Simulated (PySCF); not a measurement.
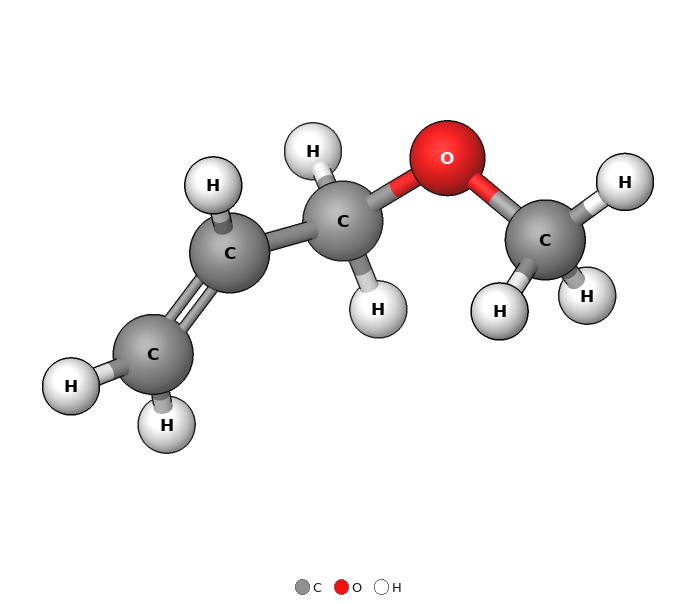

Geometry: a frame of a GFN2-xTB molecular-dynamics simulation, not a minimum. Level of theory: PBE0/def2-SVPD, gas phase (PySCF 2.14.0). Excitations: vertical, linear response.

### Estimate the lowest vertical singlet excitation.

6.03 eV.

### Estimate the brightest of the 5 lowest singlets.

7.14 eV.

### What is the LUMO energy (Kohn–Sham orbital)?

−0.08 eV.

### Give the mean static polarisability at this level.

56.3 bohr³.

The TDDFT PBE0/def2-SVPD run behind this (13 atoms in its input) took 6.1 s on one thread of AMD EPYC 9R45, with a peak memory of 0.73 GiB. The host was shared with other jobs.
